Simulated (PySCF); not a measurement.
**CCSDT(Q)/SBKJC (core potential) run of HBr (hydrogen bromide)**

Aim: the energy change on altering one bond length of HBr (hydrogen bromide) at CCSDT(Q)/SBKJC (core potential), from 2 runs. Input form: a Python script.

The calculation is run with PySCF 2.14.0.

### Step 1. The molecule

HBr: 2 atoms, total charge 0, spin state singlet. As SMILES, `Br`. The coordinates come from a PBE0-D4/def2-TZVP relaxation.

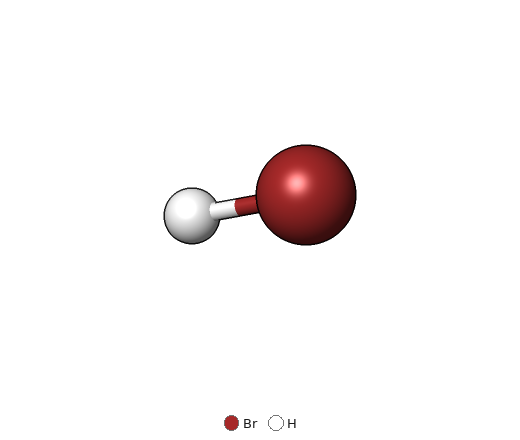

Viewed from a chosen angle; bromine red, hydrogen white.

### Step 2. The energy at CCSDT(Q)/SBKJC (core potential)

Contents of mol.xyz:

```xyz
2

Br    -0.603220     0.217960    -0.305050
H      0.603220    -0.217960     0.305050
```

Contents of job.py:

```python
from pyscf import gto, scf, cc

mol = gto.M(
    atom='mol.xyz',
    basis='sbkjc',
    ecp={'Br': 'sbkjc'},
    max_memory=1860,
    verbose=3,
)

calc0 = scf.RHF(mol)
calc0.conv_tol = 1e-10
calc0.kernel()
if not calc0.converged:
    calc0 = calc0.newton().run(calc0.mo_coeff, calc0.mo_occ)

mycc = cc.CCSDT(calc0)
mycc.kernel()
e_bracket, e_q = mycc.ccsdt_q()
etot = mycc.e_tot + e_q
print(f'total energy: {etot:.8f} hartree')
```

Run with:

```sh
OMP_NUM_THREADS=1 python job.py
```

What it wrote:

```text
converged SCF energy = -13.7053124581192
_make_eris_incore_RCCSDT

WARN: A large `blksize` is being used, which may cause large memory consumption
      for storing contraction intermediates. If memory is sufficient, consider using
      `pyscf.cc.rccsdt_highm.RCCSDT` instead.

WARN: A large `blksize_oovv` is being used, which may cause large memory consumption
      for storing contraction intermediates. If memory is sufficient, consider using
      `pyscf.cc.rccsdt_highm.RCCSDT` instead.

WARN: A large `blksize_oooo` is being used, which may cause large memory consumption
      for storing contraction intermediates. If memory is sufficient, consider using
      `pyscf.cc.rccsdt_highm.RCCSDT` instead.

RCCSDT converged
E(RCCSDT) = -13.74665687343063   E_corr = -0.04134441531143428
E_corr(same-spin) = -0.00422455874602797
E_corr(oppo-spin) = -0.0371198565654063
_make_eris_incore_RCCSDT
total energy: -13.74664337 hartree
```

Run time: 0.76 s. Hardware: 1 thread of Arm Neoverse V1, shared host; peak memory 0.12 GiB.

### Step 3. The distorted shape, same level

Contents of job.py:

```python
from pyscf import gto, cc

mol = gto.M(
    atom='''
Br    -2.050912     0.741051    -1.037152
H      0.603220    -0.217960     0.305050
''',
    ecp={'Br': 'sbkjc'},
    verbose=3,
    basis='sbkjc',
    max_memory=1860,
)

mf = mol.RHF()
mf.conv_tol = 1e-10
mf.kernel()
if not mf.converged:
    mf = mf.newton().run(mf.mo_coeff, mf.mo_occ)

mycc = cc.CCSDT(mf)
mycc.kernel()
e_bracket, e_q = mycc.ccsdt_q()
etot = mycc.e_tot + e_q
print('E = %.10f Eh' % etot)
```

Run with:

```sh
OMP_NUM_THREADS=1 python job.py
```

What it wrote:

```text
converged SCF energy = -13.4997749588712
_make_eris_incore_RCCSDT

WARN: A large `blksize` is being used, which may cause large memory consumption
      for storing contraction intermediates. If memory is sufficient, consider using
      `pyscf.cc.rccsdt_highm.RCCSDT` instead.

WARN: A large `blksize_oovv` is being used, which may cause large memory consumption
      for storing contraction intermediates. If memory is sufficient, consider using
      `pyscf.cc.rccsdt_highm.RCCSDT` instead.

WARN: A large `blksize_oooo` is being used, which may cause large memory consumption
      for storing contraction intermediates. If memory is sufficient, consider using
      `pyscf.cc.rccsdt_highm.RCCSDT` instead.

RCCSDT converged
E(RCCSDT) = -13.64224093057853   E_corr = -0.1424659717073065
E_corr(same-spin) = -0.00324105148544711
E_corr(oppo-spin) = -0.139224920221859
_make_eris_incore_RCCSDT
E = -13.6423709060 Eh
```

Run time: 0.99 s. Hardware: 1 thread of Arm Neoverse V1, shared host; peak memory 0.12 GiB.

### Step 4. Results

Level: CCSDT(Q)/SBKJC (core potential).

| quantity | value |
| --- | --- |
| first shape: total energy | -13.74664 Eh |
| first shape: dipole moment (Hartree–Fock density) | 1.52 D |
| first shape: HOMO energy (Hartree–Fock orbitals) | -11.83 eV |
| first shape: LUMO energy (Hartree–Fock orbitals) | 4.29 eV |
| first shape: HOMO–LUMO gap (Hartree–Fock orbitals) | 16.11 eV |
| first shape: correlation energy | -41.3 mEh |
| first shape: T1 diagnostic | 0.006 |
| distorted shape: total energy | -13.64237 Eh |
| distorted shape: dipole moment (Hartree–Fock density) | 3.36 D |
| distorted shape: HOMO energy (Hartree–Fock orbitals) | -10.16 eV |
| distorted shape: LUMO energy (Hartree–Fock orbitals) | -3.88 eV |
| distorted shape: HOMO–LUMO gap (Hartree–Fock orbitals) | 6.28 eV |
| distorted shape: correlation energy | -142.6 mEh |
| distorted shape: T1 diagnostic | 0.061 |
| energy change with the Br1–H2 bond stretched from 1.420 to 3.125 Å | 2.837 eV |

**Reading.** With the Br1–H2 bond stretched from 1.420 to 3.125 Å the energy rises by 2.84 eV (65 kcal/mol). The first shape isn't relaxed at this level, so the change isn't measured from a minimum. The T1 diagnostic (distorted shape) of 0.061 is above the customary mark for such species, so a single reference may not serve.
